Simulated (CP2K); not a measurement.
# PBE/TZV2P-MOLOPT-PBE-GTH (core potential) run of C3H2F4 (2,3,3,3-tetrafluoropropene)

What is the energy change on altering one bond length of C3H2F4 (2,3,3,3-tetrafluoropropene) at PBE/TZV2P-MOLOPT-PBE-GTH (core potential)? 

The calculation is run with CP2K 2026.2.

2 further runs of the same task are left out: 1 that didn't finish, 1 set aside as unsound or not needed. Runs told in other sessions of the task aren't counted.

## Step 1: The structure to begin with

The species is C3H2F4 (9 atoms), meant as a singlet with charge 0. As SMILES, `C=C(F)C(F)(F)F`. Geometry: relaxed at PBE0-D4/def2-TZVP.

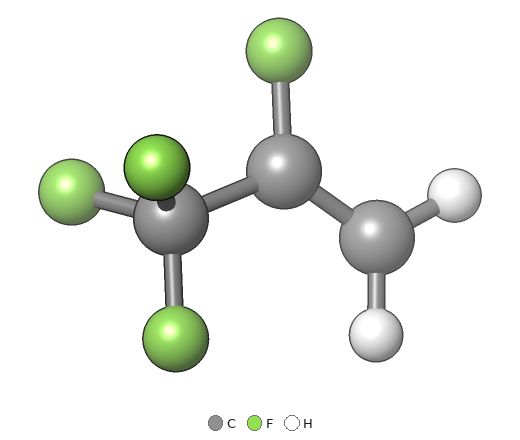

Viewed from a chosen angle; carbon grey, fluorine green, hydrogen white.

## Step 2: The energy at PBE/TZV2P-MOLOPT-PBE-GTH (core potential)

run.inp reads:

```
&FORCE_EVAL
  METHOD Quickstep
  &DFT
    BASIS_SET_FILE_NAME BASIS_MOLOPT_UZH
    POTENTIAL_FILE_NAME POTENTIAL_UZH
    &QS
      METHOD GPW
      EPS_DEFAULT 1.0E-10
    &END QS
    &MGRID
      CUTOFF 400
      REL_CUTOFF 50
      NGRIDS 4
    &END MGRID
    &POISSON
      PERIODIC NONE
      POISSON_SOLVER MULTIPOLE
    &END POISSON
    &SCF
      SCF_GUESS ATOMIC
      EPS_SCF 1.0E-06
      MAX_SCF 100
      ADDED_MOS 10
      &DIAGONALIZATION
        ALGORITHM STANDARD
      &END DIAGONALIZATION
      &MIXING
        METHOD BROYDEN_MIXING
        ALPHA 0.4
        NBUFFER 8
      &END MIXING
    &END SCF
    &XC
      &XC_FUNCTIONAL PBE
      &END XC_FUNCTIONAL
    &END XC
    &PRINT
      &MOMENTS
        PERIODIC F
        REFERENCE COM
        MAX_MOMENT 1
      &END MOMENTS
      &MO ON
        ENERGIES T
        OCCUPATION_NUMBERS T
        NDIGITS 6
        &EACH
          QS_SCF 0
        &END EACH
        ADD_LAST NUMERIC
      &END MO
      &HIRSHFELD OFF
      &END HIRSHFELD
    &END PRINT
  &END DFT
  &SUBSYS
    &CELL
      ABC 9.1 10.7 10.4
      PERIODIC NONE
    &END CELL
    &COORD
      C      0.141300    -0.942200     1.073600
      C     -0.034700    -0.525700    -0.161700
      F     -0.225800    -1.353100    -1.186000
      C     -0.050500     0.909300    -0.615200
      F     -1.218900     1.216800    -1.184200
      F      0.143300     1.739700     0.407600
      F      0.905600     1.134000    -1.519800
      H      0.136100    -1.999400     1.302000
      H      0.292200    -0.225700     1.866800
    &END COORD
    &TOPOLOGY
      &CENTER_COORDINATES
      &END CENTER_COORDINATES
    &END TOPOLOGY
    &KIND C
      BASIS_SET TZV2P-MOLOPT-PBE-GTH-q4
      POTENTIAL GTH-PBE-q4
    &END KIND
    &KIND F
      BASIS_SET TZV2P-MOLOPT-PBE-GTH-q7
      POTENTIAL GTH-PBE-q7
    &END KIND
    &KIND H
      BASIS_SET TZV2P-MOLOPT-PBE-GTH-q1
      POTENTIAL GTH-PBE-q1
    &END KIND
  &END SUBSYS
&END FORCE_EVAL
&GLOBAL
  PROJECT_NAME run
  RUN_TYPE ENERGY
  PRINT_LEVEL MEDIUM
&END GLOBAL
```

Command:

```sh
OMP_NUM_THREADS=1 cp2k.psmp run.inp > run.out
```

The program printed, cut to the lines that bear on the results:

```text
CP2K| version string:                                       CP2K version 2026.2
[...]
 GLOBAL| Method name                                                        CP2K
[...]
 GLOBAL| Run type                                                         ENERGY
[...]
 DFT| Spin restricted Kohn-Sham (RKS) calculation                            RKS
 DFT| Multiplicity                                                             1
[...]
 DFT| Charge                                                                   0
[...]
 FUNCTIONAL| PBE:
 QS| Method:                                                                 GPW
[...]
 QS| Density cutoff [a.u.]:                                                200.0
[...]
 QS| Relative density cutoff [a.u.]:                                        25.0
[...]
                             - Atoms:                                          9
[...]
                             - Spherical basis functions:                    231
[...]
 Number of electrons:                                                         42
[...]
     1 NoMix/Diag. 0.40E+00    1.2     0.80054760      -115.2578468900 -1.15E+02
[...]
    22 Broy./Diag. 0.40E+00    1.6     0.00000070      -115.2010270368  7.40E-07
  *** SCF run converged in    22 steps ***
[...]
  Overlap energy of the core charge distribution:               0.00000219918555
  Self energy of the core charge distribution:               -300.22087329933623
  Core Hamiltonian energy:                                     86.11072654821781
  Hartree energy:                                             123.50105186079507
  Exchange-correlation energy:                                -24.59193434564667
  Total energy:                                              -115.20102703678447
[...]
                     Mulliken Population Analysis
 #  Atom  Element  Kind  Atomic population                           Net charge
       1     C        1          4.008472                             -0.008472
       2     C        1          3.604818                              0.395182
       3     F        2          7.317586                             -0.317586
       4     C        1          3.219909                              0.780091
       5     F        2          7.277200                             -0.277200
       6     F        2          7.270624                             -0.270624
       7     F        2          7.277409                             -0.277409
       8     H        3          1.005215                             -0.005215
       9     H        3          1.018767                             -0.018767
 # Total charge                             42.000000                  0.000000
[...]
  Dipole moment [Debye]
    X=  0.2308035E+00 Y= -0.9709961E+00 Z=  0.1715548E+01  Total=      1.9847441
 ENERGY| Total FORCE_EVAL ( QS ) energy [hartree]           -115.201027036784467
[...]
```

Wall time 35 s (1 thread of Arm Neoverse V2, shared host); peak memory 1.5 GiB.

## Step 3: The distorted shape, same level

molecule.inp reads:

```
&GLOBAL
   PROJECT molecule
   RUN_TYPE ENERGY
   PRINT_LEVEL MEDIUM
&END GLOBAL
&FORCE_EVAL
   METHOD QS
   &DFT
      BASIS_SET_FILE_NAME BASIS_MOLOPT_UZH
      POTENTIAL_FILE_NAME POTENTIAL_UZH
      CHARGE 0
      MULTIPLICITY 1
      &QS
         METHOD GPW
         EPS_DEFAULT 1.0E-10
      &END QS
      &MGRID
         CUTOFF 400
         REL_CUTOFF 50
         NGRIDS 4
      &END MGRID
      &POISSON
         PERIODIC NONE
         POISSON_SOLVER MULTIPOLE
      &END POISSON
      &SCF
         SCF_GUESS ATOMIC
         EPS_SCF 1.0E-06
         MAX_SCF 150
         ADDED_MOS 5
         &DIAGONALIZATION
            ALGORITHM STANDARD
         &END DIAGONALIZATION
         &MIXING
            METHOD PULAY_MIXING
            ALPHA 0.4
            NBUFFER 4
         &END MIXING
      &END SCF
      &XC
         &XC_FUNCTIONAL PBE
         &END XC_FUNCTIONAL
      &END XC
      &PRINT
         &MOMENTS
            PERIODIC F
            REFERENCE COM
            MAX_MOMENT 1
         &END MOMENTS
         &MO ON
            ENERGIES T
            OCCUPATION_NUMBERS T
            NDIGITS 6
            &EACH
               QS_SCF 0
            &END EACH
            ADD_LAST NUMERIC
         &END MO
         &HIRSHFELD OFF
         &END HIRSHFELD
      &END PRINT
   &END DFT
   &SUBSYS
      &CELL
         ABC [angstrom] 9.1 11.2 10.5
         PERIODIC NONE
      &END CELL
      &COORD
         SCALED T
         C    0.53326253   0.40825205   0.59220167
         C    0.51392187   0.44543955   0.47455405
         F    0.49292187   0.37156455   0.37700167
         C    0.51166484   0.61199795   0.41840786
         F    0.38326923   0.63945330   0.36421738
         F    0.53296154   0.68614080   0.51581738
         F    0.61673077   0.63206045   0.33225548
         H    0.53269110   0.31385920   0.61395405
         H    0.54984495   0.47222527   0.66774452
      &END COORD
      &KIND C
         BASIS_SET TZV2P-MOLOPT-PBE-GTH-q4
         POTENTIAL GTH-PBE-q4
      &END KIND
      &KIND F
         BASIS_SET TZV2P-MOLOPT-PBE-GTH-q7
         POTENTIAL GTH-PBE-q7
      &END KIND
      &KIND H
         BASIS_SET TZV2P-MOLOPT-PBE-GTH-q1
         POTENTIAL GTH-PBE-q1
      &END KIND
   &END SUBSYS
&END FORCE_EVAL
```

Command:

```sh
OMP_NUM_THREADS=1 cp2k.psmp -i molecule.inp > molecule.out 2>&1
```

The program printed, cut to the lines that bear on the results:

```text
CP2K| version string:                                       CP2K version 2026.2
[...]
 GLOBAL| Method name                                                        CP2K
[...]
 GLOBAL| Run type                                                         ENERGY
[...]
 DFT| Spin restricted Kohn-Sham (RKS) calculation                            RKS
 DFT| Multiplicity                                                             1
[...]
 DFT| Charge                                                                   0
[...]
 FUNCTIONAL| PBE:
 QS| Method:                                                                 GPW
[...]
 QS| Density cutoff [a.u.]:                                                200.0
[...]
 QS| Relative density cutoff [a.u.]:                                        25.0
[...]
                             - Atoms:                                          9
[...]
                             - Spherical basis functions:                    231
[...]
 Number of electrons:                                                         42
[...]
     1 NoMix/Diag. 0.40E+00    1.2     0.81991865      -115.0955122943 -1.15E+02
[...]
    29 Pulay/Diag. 0.40E+00    1.4     0.00000062      -115.1561827924  2.28E-07
  *** SCF run converged in    29 steps ***
[...]
  Overlap energy of the core charge distribution:               0.00000218317286
  Self energy of the core charge distribution:               -300.22087329933623
  Core Hamiltonian energy:                                     85.64654799436013
  Hartree energy:                                             123.86333567231364
  Exchange-correlation energy:                                -24.44519534288390
  Total energy:                                              -115.15618279237350
[...]
  Dipole moment [Debye]
    X=  0.1976884E+00 Y= -0.8106671E+00 Z=  0.1467820E+01  Total=      1.6884189
 ENERGY| Total FORCE_EVAL ( QS ) energy [hartree]           -115.156182792373500
[...]
```

Wall time 41 s (1 thread of Arm Neoverse V2, shared host); peak memory 1.2 GiB.

## Step 4: Results

At PBE/TZV2P-MOLOPT-PBE-GTH (core potential):

| quantity | value |
| --- | --- |
| first shape: total energy | -115.20103 Eh |
| first shape: dipole moment | 1.98 D |
| first shape: HOMO energy | -7.23 eV |
| first shape: LUMO energy | -1.74 eV |
| first shape: HOMO–LUMO gap | 5.49 eV |
| distorted shape: total energy | -115.15618 Eh |
| distorted shape: dipole moment | 1.69 D |
| distorted shape: HOMO energy | -7.03 eV |
| distorted shape: LUMO energy | -1.28 eV |
| distorted shape: HOMO–LUMO gap | 5.75 eV |
| energy change with the C2–C4 bond stretched from 1.505 to 1.957 Å | 1.220 eV |

With the C2–C4 bond stretched from 1.505 to 1.957 Å the energy rises by 1.22 eV (118 kJ/mol). The first shape isn't relaxed at this level, so the change isn't measured from a minimum.
